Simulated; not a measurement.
# Simulated STM of Cr monolayer on Rh(100), started antiferromagnetic, part 2 of 3

Wanted: filled- and empty-state images of Cr monolayer on Rh(100), started antiferromagnetic.

Plane-wave DFT, PBE, built-in PAW (the session's first sound run).

So far, work function, upper face (eV): step 2 (relaxing the slab) 4.46.

## 3. Band densities for the images

This step: plane-wave DFT, PBE, built-in PAW; Tersoff-Hamann images.

In the Tersoff-Hamann model the current follows the density of the states between the Fermi level and the bias, at the tip's place. That density is a faint tail, so the mesh is dense, empty bands are added and converged tightly, and narrow windows give the spectrum.

File input.yaml:

```yaml
crystal:
  lattice:
    - [3.8, 0.0, 0.0]
    - [0.0, 3.8, 0.0]
    - [0.0, 0.0, 24.575915493]
  atoms:
    - { symbol: Rh, position: [0.0, 0.0, 0.3458670747] }
    - { symbol: Rh, position: [0.5, 0.5, 0.3458670747] }
    - { symbol: Rh, position: [0.0, 0.5, 0.4231785385] }
    - { symbol: Rh, position: [0.5, 0.0, 0.4231785385] }
    - { symbol: Rh, position: [0.0, 0.0, 0.5007754925] }
    - { symbol: Rh, position: [0.5, 0.5, 0.5007754933] }
    - { symbol: Rh, position: [0.0, 0.5, 0.581512366] }
    - { symbol: Rh, position: [0.5, 0.0, 0.581512366] }
    - { symbol: Cr, position: [0.0, 0.0, 0.6543285288], spin: 3.0 }
    - { symbol: Cr, position: [0.5, 0.5, 0.6543285429], spin: -3.0 }
magnetization:
  spin_polarized: true
kpoints:
  mp_grid: { grid: [16, 16, 1] }
hamiltonian:
  xc: pbe
scf:
  occupations: { method: fermi_dirac, width: 0.05 }
  convergence: { dr2_threshold: 1.0e-09 }
  n_extra_bands: 22
efield:
  axis: 3
  dipole_correction: true
  ramp_position: 0.97
  ramp_width: 0.06
output:
  band_densities:
    - { e_range: [-0.1, 0] }
    - { e_range: [-0.5, 0] }
    - { e_range: [-1.0, 0] }
    - { e_range: [0, 0.1] }
    - { e_range: [0, 0.5] }
    - { e_range: [0, 1.0] }
    - { e_range: [-2.0, -1.8] }
    - { e_range: [-1.8, -1.6] }
    - { e_range: [-1.6, -1.4] }
    - { e_range: [-1.4, -1.2] }
    - { e_range: [-1.2, -1.0] }
    - { e_range: [-1.0, -0.8] }
    - { e_range: [-0.8, -0.6] }
    - { e_range: [-0.6, -0.4] }
    - { e_range: [-0.4, -0.2] }
    - { e_range: [-0.2, 0.0] }
    - { e_range: [0.0, 0.2] }
    - { e_range: [0.2, 0.4] }
    - { e_range: [0.4, 0.6] }
    - { e_range: [0.6, 0.8] }
    - { e_range: [0.8, 1.0] }
    - { e_range: [1.0, 1.2] }
    - { e_range: [1.2, 1.4] }
    - { e_range: [1.4, 1.6] }
    - { e_range: [1.6, 1.8] }
    - { e_range: [1.8, 2.0] }
  band_residual_tolerance: 0.0001
  dos: { projected: true, e_range: [-5, 4] }
  write_potential: true
  write_density: true
  volumetric_format: npy
```

Launch:

```console
$ dft run input.yaml --threads 4 --pin off --max-ram 6144MiB --backend cpu --events-out ev --progress --plain --runs-dir out
```

Numbers of over 12 decimals in the logs are rounded to 6 here.

What it wrote:

```text
[...]
Crystal: 10 atoms, lattice volume = 354.876 Å³
Basis set: ecut = 420 eV, 6923 PW (Γ)
Bands: 104, of which v1, the nominal top of the filled ones, is band 82 counted from 1 (81 counted from 0)
Symmetry: 8 space group operations
k-points: 45 of 256
[...]
Starting moments: Σ|m| = 6 μB on 2 of 10 sites
[...]
SCF iter   1: F=—  HF=-57980.008183 eV  |F-HF|=—  |Δ(HF+E_count)|=         —  Δρ=4.02e-2 (↑4.02e-2 ↓4.02e-2)  dr2=2.95e1  dr2_m=6.41e-1  M=-0.001 μB ∫|m|=4.519 μB  β_m=0.30  ethr=3.10e-3  p=-0.000 e·Å  D=-1.11e-6 V/Å  ΔV_dip=0.00 eV  dr2_dipole=2.05e-1  V_vac-E_F(+/−)=5.85/5.85 eV  ⟨swp⟩=7.6  Hψ=39438  notcnv=0  defer=229
[...]
SCF iter  16: F=-57974.007537 eV  HF=-57974.007537 eV  |F-HF|=5.68e-10  |Δ(HF+E_count)|=  4.22e-10  Δρ=1.89e-7 (↑1.87e-7 ↓1.89e-7)  dr2=6.79e-10  dr2_m=8.25e-11  M=0.000 μB ∫|m|=6.770 μB  ethr=1.00e-12  p=0.041 e·Å  D=2.09e-2 V/Å  ΔV_dip=-0.51 eV  dr2_dipole=2.72e-10  V_vac-E_F(+/−)=4.50/5.01 eV  ⟨swp⟩=15.4  Hψ=42263  notcnv=0
SCF 1 converged in 16 iterations: F = -57974.007537 eV  dr2 = 6.79e-10
[...]
solved again in the potential of the output density, not every published eigenvalue holds within its bar: in spin ↑, 979 eigenvalues moved, the lowest at band 6; the one that moved furthest (k=44, band 9), published at -64.160 eV, moved by 0.00022 eV, against a bar of 0.00014 eV; in spin ↓, 981 eigenvalues moved, the lowest at band 6; the one that moved furthest (k=0, band 39), published at -35.446 eV, moved by 0.000 [...]
[...]
SCF converged after 16 iterations
Magnetization: 0.0000 μB (82.0000 up, 82.0000 down)
Absolute magnetization: 6.7700 μB (∫|ρ↑−ρ↓|, with the PAW one-centre terms)
[...]
Per-site moments (μB) at R_I (Å): [(-0.047152, 1.108390), (0.047152, 1.108390), (-6.584283983799379e-7, 1.108390), (-6.584283985743931e-7, 1.108390), (0.074901, 1.108390), (-0.074901, 1.108390), (1.334154960697781e-7, 1.076648), (1.3341549611394584e-7, 1.076648), (2.808533, 1.076648), (-2.808530, 1.076648)]
Free energy (F): -57974.007537 eV
[...]
Internal energy: -57973.898948 eV  (E = F + TS)
E sigma→0 (E₀):  -57973.953242 eV
Entropy (-TS):   -0.108589 eV (-10.859 meV/atom)
Fermi energy:    5.312130 eV
Dipole field:    D = 0.020865 V/Å  (p = 0.040921 e·Å, saw-weighted, corrected)
Work function:   Φ+ = 4.4958 eV   Φ− = 5.0086 eV
[...]
--- Band table (eV; the first three rows and the last of 90) ---
  k-point 0 ↑: bands = [... 78 lower, 5.5626, 5.6060, 5.6060, 5.7650, 5.9110, 5.9746, 5.9746, 6.3037, ... 18 higher]
  k-point 1 ↑: bands = [... 78 lower, 5.5217, 5.5941, 5.6176, 5.7208, 5.8190, 5.9002, 5.9631, 6.2013, ... 18 higher]
  k-point 2 ↑: bands = [... 78 lower, 5.3978, 5.5394, 5.5512, 5.5848, 5.7086, 5.8199, 5.8576, 6.0037, ... 18 higher]
  k-point 44 ↓: bands = [... 78 lower, 4.9276, 4.9276, 5.3429, 5.5183, 5.7082, 5.7082, 5.9154, 5.9978, ... 18 higher]
--- Band densities, each state counted as filled ---
  window                                       electrons  max residual (eV)  cut levels
  e_range: [-0.1, 0]                 0.585938 + 0.585938             3.9e-6           0
  e_range: [-0.5, 0]                 3.941406 + 3.941406             3.9e-6           0
  e_range: [-1, 0]                   8.679688 + 8.679688             3.9e-6           0
  e_range: [0, 0.1]                  0.675781 + 0.675781             8.7e-6           0
  e_range: [0, 0.5]                  3.730469 + 3.730469             1.3e-5           0
  e_range: [0, 1]                    6.847656 + 6.847656             5.0e-5           0
  e_range: [-2, -1.8]                1.535156 + 1.535156             2.7e-6           0
  e_range: [-1.8, -1.6]              1.515625 + 1.515625             2.7e-6           0
  e_range: [-1.6, -1.4]              1.687500 + 1.687500             2.8e-6           0
  e_range: [-1.4, -1.2]              1.273438 + 1.273438             2.7e-6           0
  e_range: [-1.2, -1]                1.835938 + 1.835938             2.7e-6           0
  e_range: [-1, -0.8]                1.636719 + 1.636719             2.7e-6           0
  e_range: [-0.8, -0.6]              2.191406 + 2.191406             2.9e-6           0
  e_range: [-0.6, -0.4]              1.945312 + 1.945312             2.9e-6           0
  e_range: [-0.4, -0.2]              1.492188 + 1.492188             2.8e-6           0
  e_range: [-0.2, 0]                 1.414062 + 1.414062             3.9e-6           0
  e_range: [0, 0.2]                  1.527344 + 1.527344             1.2e-5           0
  e_range: [0.2, 0.4]                1.503906 + 1.503906             1.3e-5           0
  e_range: [0.4, 0.6]                1.617188 + 1.617188             5.0e-5           0
  e_range: [0.6, 0.8]                1.398438 + 1.398438             4.5e-5           0
  e_range: [0.8, 1]                  0.800781 + 0.800781             4.0e-5           0
  e_range: [1, 1.2]                  0.425781 + 0.425781             3.8e-5           0
  e_range: [1.2, 1.4]                0.253906 + 0.253906             3.1e-5           0
  e_range: [1.4, 1.6]                0.667969 + 0.667969             4.6e-5           0
  e_range: [1.6, 1.8]                0.445312 + 0.445312             3.1e-5           0
  e_range: [1.8, 2]                  0.750000 + 0.750000             4.0e-5           0
```

Elapsed: 64 s, on 4 threads of AMD EPYC 9R45, shared host; peak memory 3.5 GiB.

Reading the cycles: dr2 is the Hartree energy of the density residual (eV), the measure of convergence; HF is the Harris–Foulkes estimate of the energy, which meets the free energy F at convergence.

This step gave:

- energy at zero smearing: -57973.9532 eV
- work function, upper face: 4.496 eV
- work function, lower face: 5.009 eV
- dipole along the normal: 0.04092 e·Å
- decay constant at -0.1 V: 1.140 Å⁻¹
- decay constant at -0.5 V: 1.126 Å⁻¹
- decay constant at -1 V: 1.149 Å⁻¹
- decay constant at +0.1 V: 1.072 Å⁻¹
- decay constant at +0.5 V: 1.087 Å⁻¹
- decay constant at +1 V: 1.071 Å⁻¹
- step between the vacuum levels: -0.5128 eV

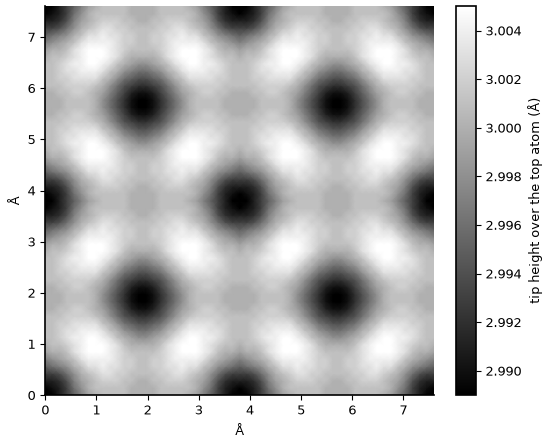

Tip height over the top atom over a1 and a2. Constant current at the density 7.506e-05 e/Å^3, sample bias +0.1 V. The cell is repeated, with its origin at the lower left corner.

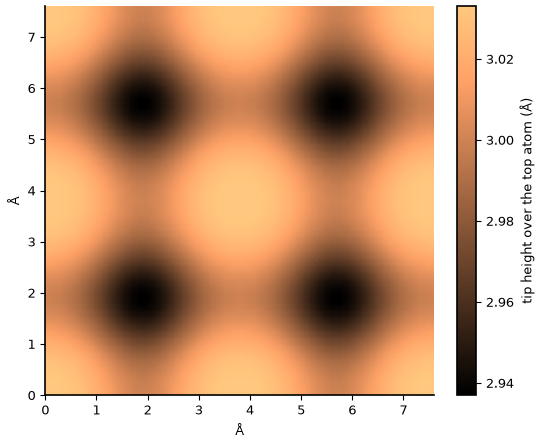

Tip height over the top atom over a1 and a2. Constant current at the density 7.506e-05 e/Å^3, sample bias +0.1 V, tip polarisation 0.4 along the up spin. The cell is repeated, with its origin at the lower left corner.

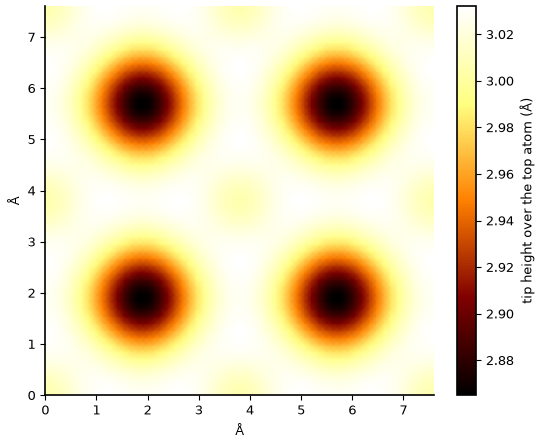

Tip height over the top atom over a1 and a2. Constant current at the density 5.480e-05 e/Å^3, sample bias -0.1 V, tip polarisation 0.4 along the up spin. The cell is repeated, with its origin at the lower left corner.

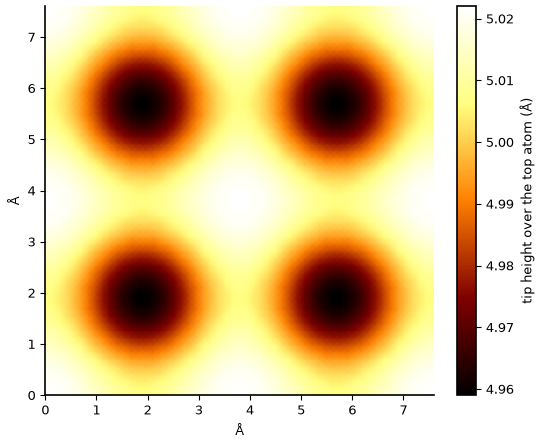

Tip height over the top atom over a1 and a2. Constant current at the density 5.726e-07 e/Å^3, sample bias -0.1 V, tip polarisation 0.4 along the up spin. The cell is repeated, with its origin at the lower left corner.

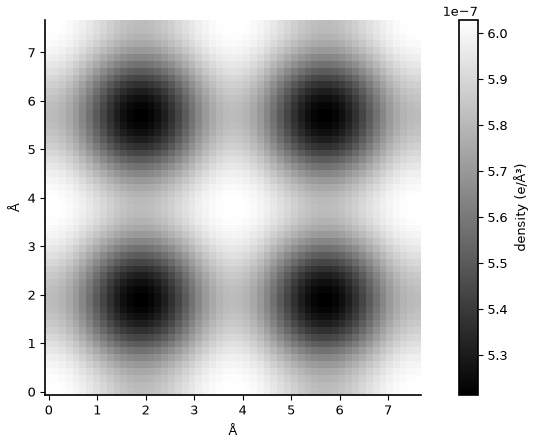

Density over a1 and a2. Constant height 5 Å over the top atom, sample bias -0.1 V, tip polarisation 0.4 along the up spin. The cell is repeated, with its origin at the lower left corner.

Table of local density of states 4 A over the top atom by energy, zero at the Fermi level; values in e/(Å³ eV):

| energy (eV) | mean over the cell | over the first top atom | over the second top atom | over Cr (atom 9) | over Rh (atom 7) |
| --- | --- | --- | --- | --- | --- |
| -1.90 | 5.0e-6 | 4.8e-6 | 4.8e-6 | 4.8e-6 | 5.1e-6 |
| -1.70 | 8.8e-6 | 8.5e-6 | 8.5e-6 | 8.5e-6 | 9.0e-6 |
| -1.50 | 1.1e-5 | 1.0e-5 | 1.0e-5 | 1.0e-5 | 1.2e-5 |
| -1.30 | 9.6e-6 | 9.6e-6 | 9.6e-6 | 9.6e-6 | 9.5e-6 |
| -1.10 | 2.3e-5 | 2.1e-5 | 2.1e-5 | 2.1e-5 | 2.5e-5 |
| -0.90 | 4.5e-5 | 4.3e-5 | 4.3e-5 | 4.3e-5 | 4.7e-5 |
| -0.70 | 1.0e-4 | 1.0e-4 | 1.0e-4 | 1.0e-4 | 1.0e-4 |
| -0.50 | 1.9e-4 | 2.0e-4 | 2.0e-4 | 2.0e-4 | 1.9e-4 |
| -0.30 | 1.4e-4 | 1.4e-4 | 1.4e-4 | 1.4e-4 | 1.5e-4 |
| -0.10 | 7.0e-5 | 6.7e-5 | 6.7e-5 | 6.7e-5 | 7.2e-5 |
| -0.05 | 5.8e-5 | 5.5e-5 | 5.5e-5 | 5.5e-5 | 6.0e-5 |
| 0.05 | 9.2e-5 | 9.1e-5 | 9.1e-5 | 9.1e-5 | 9.2e-5 |
| 0.10 | 8.2e-5 | 8.2e-5 | 8.2e-5 | 8.2e-5 | 8.2e-5 |
| 0.30 | 9.5e-5 | 9.6e-5 | 9.6e-5 | 9.6e-5 | 9.4e-5 |
| 0.50 | 1.4e-4 | 1.4e-4 | 1.4e-4 | 1.4e-4 | 1.3e-4 |
| 0.70 | 2.2e-4 | 2.2e-4 | 2.2e-4 | 2.2e-4 | 2.1e-4 |
| 0.90 | 1.8e-4 | 1.9e-4 | 1.9e-4 | 1.9e-4 | 1.7e-4 |
| 1.10 | 1.2e-4 | 1.3e-4 | 1.3e-4 | 1.3e-4 | 1.2e-4 |
| 1.30 | 1.9e-4 | 1.9e-4 | 1.9e-4 | 1.9e-4 | 1.9e-4 |
| 1.50 | 9.5e-5 | 9.5e-5 | 9.5e-5 | 9.5e-5 | 9.4e-5 |
| 1.70 | 1.3e-5 | 1.4e-5 | 1.4e-5 | 1.4e-5 | 1.3e-5 |
| 1.90 | 3.9e-5 | 3.9e-5 | 3.9e-5 | 3.9e-5 | 3.9e-5 |

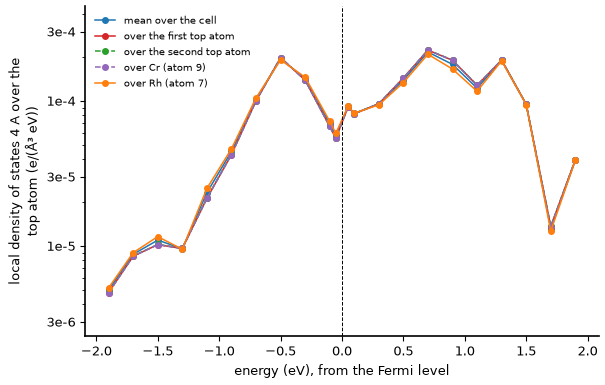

Local density of states 4 A over the top atom against energy.

Table of spin polarisation of the vacuum states at 4 A by energy, zero at the Fermi level:

```csv
energy (eV),mean over the cell,over the first top atom,over the second top atom,over Cr (atom 9),over Rh (atom 7)
-1.90,-1.8e-5,-0.0795,0.0787,-0.0795,-5.0e-4
-1.70,-7.2e-7,0.0584,-0.0583,0.0584,-6.0e-5
-1.50,-2.0e-5,-0.123,0.122,-0.123,-6.0e-4
-1.30,5.4e-6,0.0835,-0.0832,0.0835,2.6e-5
-1.10,-3.6e-5,-0.289,0.287,-0.289,-0.00109
-0.90,1.0e-6,-0.0181,0.0178,-0.0181,-3.0e-4
-0.70,6.2e-6,0.0539,-0.0537,0.0539,-8.9e-5
-0.50,2.4e-5,0.189,-0.188,0.189,3.9e-4
-0.30,7.8e-6,0.106,-0.105,0.106,8.8e-5
-0.10,1.5e-5,0.134,-0.134,0.134,1.8e-4
-0.05,3.2e-5,0.258,-0.256,0.258,5.8e-4
0.05,1.7e-5,0.142,-0.141,0.142,2.3e-4
0.10,1.4e-5,0.129,-0.128,0.129,1.9e-4
0.30,6.2e-5,0.371,-0.369,0.371,0.00103
0.50,9.9e-5,0.540,-0.537,0.540,0.00172
0.70,6.1e-5,0.346,-0.344,0.346,0.00101
0.90,9.6e-5,0.534,-0.531,0.534,0.00182
1.10,4.5e-5,0.194,-0.193,0.194,5.0e-4
1.30,2.6e-5,0.0674,-0.0673,0.0674,1.5e-5
1.50,5.6e-5,0.216,-0.214,0.216,5.1e-4
1.70,1.4e-4,0.723,-0.719,0.723,0.00236
1.90,3.7e-5,0.121,-0.121,0.121,2.0e-4
```

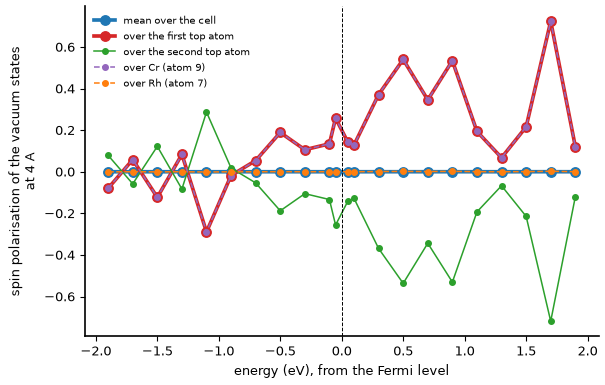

Spin polarisation of the vacuum states at 4 A against energy.

States from 0 to 0.1 eV. Table of planar mean of the window's density by height over the top atom:

```
height over the top atom (Å)  planar mean of the window's density (e/Å³)
                        1.50                                     0.00140
                        1.75                                      8.9e-4
                        2.00                                      5.6e-4
                        2.25                                      3.4e-4
                        2.50                                      2.1e-4
                        2.75                                      1.3e-4
                        3.00                                      7.5e-5
                        3.25                                      4.5e-5
                        3.50                                      2.7e-5
                        3.75                                      1.6e-5
                        4.00                                      9.2e-6
                        4.25                                      5.3e-6
                        4.50                                      3.1e-6
                        4.75                                      1.8e-6
                        5.00                                      1.0e-6
                        5.25                                      5.9e-7
                        5.50                                      3.4e-7
                        5.75                                      1.9e-7
                        6.00                                      1.1e-7
                        6.25                                      6.3e-8
                        6.50                                      3.6e-8
                        6.75                                      2.0e-8
```

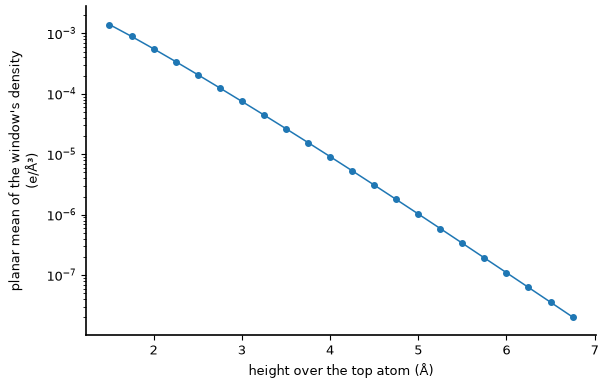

Planar mean of the window's density against height over the top atom.

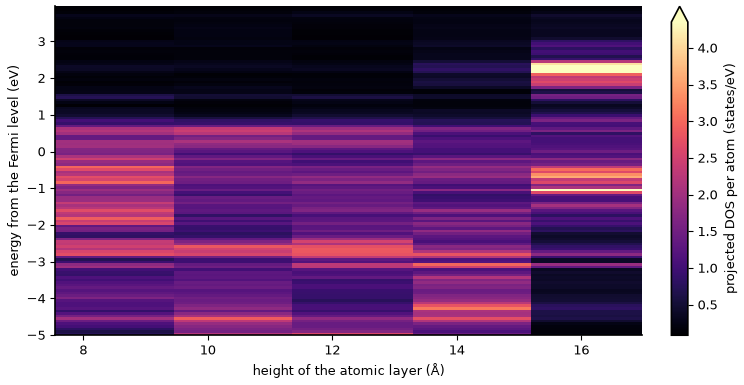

Projected DOS per atom over height of the atomic layer and energy from the Fermi level. Layers: Rh2 Rh2 Rh2 Rh2 Cr2 from below.

Site moment by atom:

| atom | site moment (μB) |
| --- | --- |
| Rh1 | -0.05 |
| Rh2 | 0.05 |
| Rh3 | 0.00 |
| Rh4 | 0.00 |
| Rh5 | 0.07 |
| Rh6 | -0.07 |
| Rh7 | 0.00 |
| Rh8 | 0.00 |
| Cr9 | 2.81 |
| Cr10 | -2.81 |

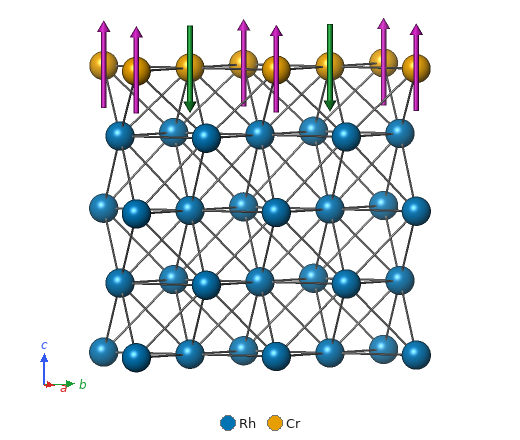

Site moment as arrows, the longest 2.81 μB. Up and down stand for the sign. Arrows give size and sign along the axis of quantisation, drawn up and down the page. The two directions have two colours. 1×2×1 cells are drawn. Some periodic images of atoms are drawn too.

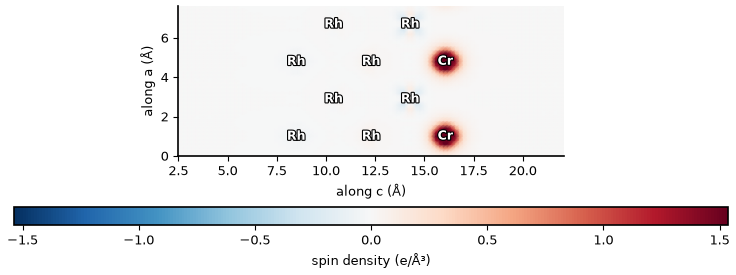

Spin density in the ca plane at fractional y = 0.000, with atoms of Rh and Cr within 0.2 Å of it. The map starts off the cell's origin, so that atoms lie inside it. The far vacuum is left out of the map.

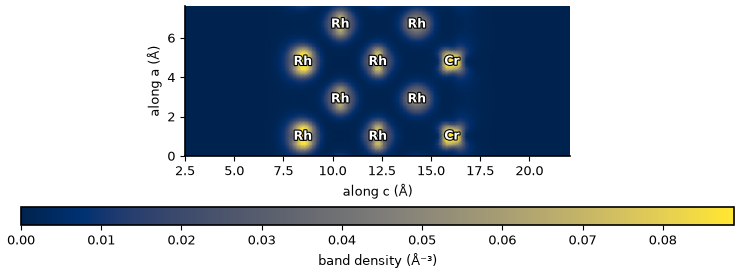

Band density in the ca plane at fractional y = 0.000, with atoms of Rh and Cr within 0.2 Å of it. The map starts off the cell's origin, so that atoms lie inside it. The far vacuum is left out of the map.

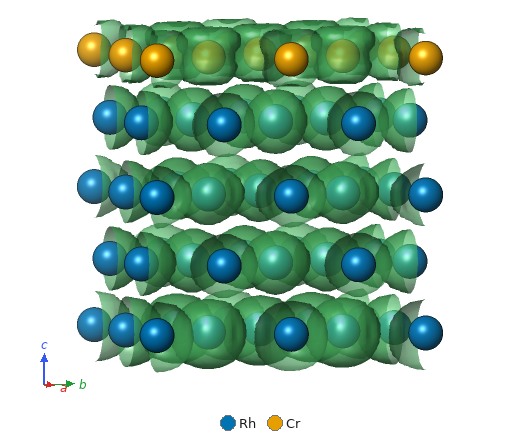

Surface of band density = 0.0093 Å⁻³, which holds about 70 % of the integral of its size. 2×2×1 cells are drawn.

(Part 2 of 3 ends here.)

[Logs are printed without paths, hosts, clocks, repeated set-up lines and the standing remarks that a program may print on its own settings, such as how far it seeks lower states.]

[Hosts, paths, dates, database ids (printed as entryN), source tags and the programs' standing remarks are cut or masked in the printed files.]
